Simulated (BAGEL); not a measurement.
**HF/STO-3G (density fitting with qzvpp-jkfit) run of CH5BF− (SMILES C[BH2-]F)**

Aim: the vertical ionisation energy of CH5BF− at HF/STO-3G (density fitting with qzvpp-jkfit), from 2 runs. 

Program for the calculation: BAGEL 1.2.2.

6 further runs of the same task are left out: 5 that didn't finish, 1 set aside as unsound or not needed.

### Step 1. The system as given

The species is CH5BF− (8 atoms), meant as a singlet with charge -1. SMILES: `C[BH2-]F`. The shape is that of a GFN2-xTB optimisation.

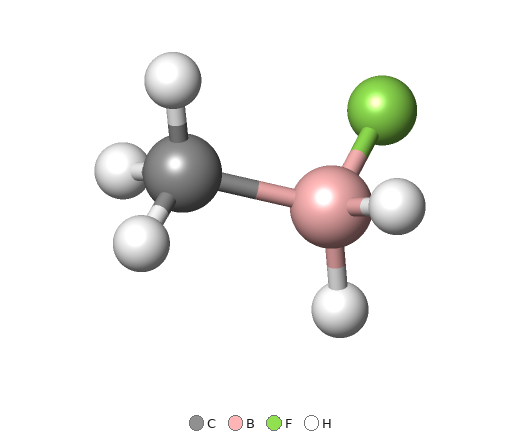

Viewed from a chosen angle; carbon grey, boron pink, fluorine green, hydrogen white.

### Step 2. A single-point energy at HF/STO-3G (density fitting with qzvpp-jkfit)

input.json

```json
{ "bagel" : [

{
  "title" : "molecule",
  "basis" : "sto-3g",
  "df_basis" : "qzvpp-jkfit",
  "angstrom" : true,
  "geometry" : [
    { "atom" : "C", "xyz" : [   -0.631540,    0.494350,   -0.258780 ] },
    { "atom" : "B", "xyz" : [    0.558430,   -0.523170,    0.253040 ] },
    { "atom" : "F", "xyz" : [    1.822410,    0.196230,    0.281390 ] },
    { "atom" : "H", "xyz" : [   -1.599680,   -0.014200,   -0.285860 ] },
    { "atom" : "H", "xyz" : [   -0.440060,    0.877130,   -1.264440 ] },
    { "atom" : "H", "xyz" : [   -0.740590,    1.361010,    0.397950 ] },
    { "atom" : "H", "xyz" : [    0.338240,   -0.921460,    1.392730 ] },
    { "atom" : "H", "xyz" : [    0.692770,   -1.469900,   -0.516030 ] }
  ]
},
{
  "title" : "hf",
  "charge" : -1
},
{
  "title" : "print",
  "file" : "orbitals.molden",
  "orbitals" : true
}

]}
```

Run with:

```console
$ BAGEL_NUM_THREADS=1 BAGEL input.json > input.out
```

The log of the run:

```text
* using 1 threads per process

  ===============================================================
  ===============================================================

  *** Geometry ***

  { "atom" : "C", "xyz" : [     -1.193438,      0.934186,     -0.489023 ] },
  { "atom" : "B", "xyz" : [      1.055280,     -0.988648,      0.478176 ] },
  { "atom" : "F", "xyz" : [      3.443856,      0.370821,      0.531750 ] },
  { "atom" : "H", "xyz" : [     -3.022957,     -0.026834,     -0.540197 ] },
  { "atom" : "H", "xyz" : [     -0.831593,      1.657535,     -2.389445 ] },
  { "atom" : "H", "xyz" : [     -1.399512,      2.571936,      0.752017 ] },
  { "atom" : "H", "xyz" : [      0.639181,     -1.741307,      2.631878 ] },
  { "atom" : "H", "xyz" : [      1.309146,     -2.777708,     -0.975155 ] },

  Number of auxiliary basis functions:      317

  Since a DF basis is specified, we compute 2- and 3-index integrals:
    o Being stored without compression. Storage requirement is 0.001 GB

  Number of basis functions:       20
  Number of electrons      :       25

    * METHOD: MOLECULE                             0.07

  *** RHF ***

  === Nuclear Repulsion ===
    67.8701134482

      * DIIS with orbital gradients will be used.

  === RHF iteration (sto-3g) ===
      0       -162.58425240          0.01843218           0.00
      1       -162.63810138          0.00360699           0.00
      2       -162.64073837          0.00085351           0.00
      3       -162.64089392          0.00013929           0.00
      4       -162.64089848          0.00002472           0.00
      5       -162.64089860          0.00000272           0.00
      6       -162.64089860          0.00000050           0.00
      7       -162.64089860          0.00000012           0.00
      8       -162.64089860          0.00000002           0.00
      9       -162.64089860          0.00000000           0.00
    * SCF iteration converged.

    * Permanent dipole moment:
           (    0.207655,    -0.772283,     0.260119) a.u.

    * METHOD: HF                                   0.09

    * METHOD: PRINT                                0.00

  ===============================================================
```

Run time: 0.28 s. Hardware: 1 thread of Arm Neoverse V1, shared host.

### Step 3. Doublet neutral CH5BF at the same level

hf.json

```json
{ "bagel": [

{
  "title": "molecule",
  "basis": "sto-3g",
  "df_basis": "qzvpp-jkfit",
  "angstrom": true,
  "geometry": [
    { "atom": "C", "xyz": [      -0.631540,       0.494350,      -0.258780 ] },
    { "atom": "B", "xyz": [       0.558430,      -0.523170,       0.253040 ] },
    { "atom": "F", "xyz": [       1.822410,       0.196230,       0.281390 ] },
    { "atom": "H", "xyz": [      -1.599680,      -0.014200,      -0.285860 ] },
    { "atom": "H", "xyz": [      -0.440060,       0.877130,      -1.264440 ] },
    { "atom": "H", "xyz": [      -0.740590,       1.361010,       0.397950 ] },
    { "atom": "H", "xyz": [       0.338240,      -0.921460,       1.392730 ] },
    { "atom": "H", "xyz": [       0.692770,      -1.469900,      -0.516030 ] }
  ]
},

{
  "title": "uhf",
  "nopen": 1
},

{
  "title": "print",
  "file": "orbitals.molden",
  "orbitals": true
}

]}
```

Run with:

```console
$ BAGEL_NUM_THREADS=1 BAGEL hf.json > hf.out
```

The log of the run:

```text
* using 1 threads per process

  ===============================================================
  ===============================================================

  *** Geometry ***

  { "atom" : "C", "xyz" : [     -1.193438,      0.934186,     -0.489023 ] },
  { "atom" : "B", "xyz" : [      1.055280,     -0.988648,      0.478176 ] },
  { "atom" : "F", "xyz" : [      3.443856,      0.370821,      0.531750 ] },
  { "atom" : "H", "xyz" : [     -3.022957,     -0.026834,     -0.540197 ] },
  { "atom" : "H", "xyz" : [     -0.831593,      1.657535,     -2.389445 ] },
  { "atom" : "H", "xyz" : [     -1.399512,      2.571936,      0.752017 ] },
  { "atom" : "H", "xyz" : [      0.639181,     -1.741307,      2.631878 ] },
  { "atom" : "H", "xyz" : [      1.309146,     -2.777708,     -0.975155 ] },

  Number of auxiliary basis functions:      317

  Since a DF basis is specified, we compute 2- and 3-index integrals:
    o Being stored without compression. Storage requirement is 0.001 GB

  Number of basis functions:       20
  Number of electrons      :       25

    * METHOD: MOLECULE                             0.07

  *** Open-shell HF ***

  === Nuclear Repulsion ===
    67.8701134482

      * DIIS with orbital gradients will be used.

  === UHF iteration (sto-3g) ===
      0       -162.51568685          0.04788324           0.01
      1       -162.60320238          0.02334005           0.01
      2       -162.61963299          0.00820783           0.01
      3       -162.62560796          0.00653226           0.01
      4       -162.62948724          0.00672546           0.01
      5       -162.60320492          0.01153205           0.01
      6       -162.57829475          0.02381500           0.01
      7       -162.60220803          0.01193582           0.01
      8       -162.60135795          0.01200381           0.01
      9       -162.60427693          0.01090034           0.01
     10       -162.62997481          0.00796274           0.01
     11       -162.56362578          0.03132341           0.01
     12       -162.56387936          0.03122923           0.01
     13       -162.55280351          0.03569460           0.01
     14       -162.63415832          0.00764834           0.01
     15       -162.65161246          0.00567538           0.01
     16       -162.65141314          0.00536790           0.01
     17       -162.61127857          0.00597132           0.01
     18       -162.63743496          0.00655671           0.01
     19       -162.64809275          0.01464068           0.01
     20       -162.65159426          0.00525794           0.01
     21       -162.65755698          0.00296400           0.01
     22       -162.65791116          0.00242289           0.01
     23       -162.65866845          0.00130057           0.01
     24       -162.65888368          0.00075417           0.01
     25       -162.65887953          0.00022577           0.01
     26       -162.65894169          0.00007634           0.01
     27       -162.65898486          0.00002818           0.01
     28       -162.65898760          0.00001473           0.01
     29       -162.65898865          0.00000531           0.01
     30       -162.65898884          0.00000266           0.01
     31       -162.65898885          0.00000248           0.01
     32       -162.65898886          0.00000244           0.01
     33       -162.65898886          0.00000244           0.01
     34       -162.65898886          0.00000244           0.01
     35       -162.65898885          0.00000242           0.01
     36       -162.65898882          0.00000228           0.01
     37       -162.65898877          0.00000212           0.01
     38       -162.65898870          0.00000162           0.01
     39       -162.65898862          0.00000106           0.01
     40       -162.65898861          0.00000082           0.01
     41       -162.65898861          0.00000072           0.01
     42       -162.65898861          0.00000053           0.01
     43       -162.65898861          0.00000039           0.01
     44       -162.65898861          0.00000020           0.01
     45       -162.65898861          0.00000010           0.01
     46       -162.65898861          0.00000006           0.01
     47       -162.65898861          0.00000004           0.01
     48       -162.65898861          0.00000003           0.01
     49       -162.65898861          0.00000002           0.01
     50       -162.65898861          0.00000002           0.01
     51       -162.65898861          0.00000001           0.01
     52       -162.65898861          0.00000001           0.01
    * SCF iteration converged.

    * S^2 (UHF) is 0.7555

    * Permanent dipole moment:
           (   -0.826694,    -0.586952,     0.017396) a.u.

    * METHOD: UHF                                  0.42

    * METHOD: PRINT                                0.00

  ===============================================================
```

Wall time 0.61 s (1 thread of Arm Neoverse V1, shared host).

### Step 4. Summary of results

Level: HF/STO-3G (density fitting with qzvpp-jkfit).

```
                                                             quantity          value
                                         singlet CH5BF−: total energy  -162.64090 Eh
                                          singlet CH5BF−: HOMO energy       -1.09 eV
                                          singlet CH5BF−: LUMO energy       24.33 eV
singlet CH5BF−: HOMO–LUMO gap (to an unbound level, set by the basis)       25.42 eV
                                  doublet neutral CH5BF: total energy  -162.65899 Eh
                                 doublet neutral CH5BF: dipole moment         2.58 D
                                          doublet neutral CH5BF: ⟨S²⟩          0.755
                  vertical detachment energy (to the doublet neutral)      -0.492 eV
```

**Reading.** The species is unbound against losing an electron at this level, by 0.49 eV (−11.4 kcal/mol); missing correlation or diffuse functions can give that sign where the real anion is bound. In a minimal basis such a difference can be off by several eV, whatever the method.
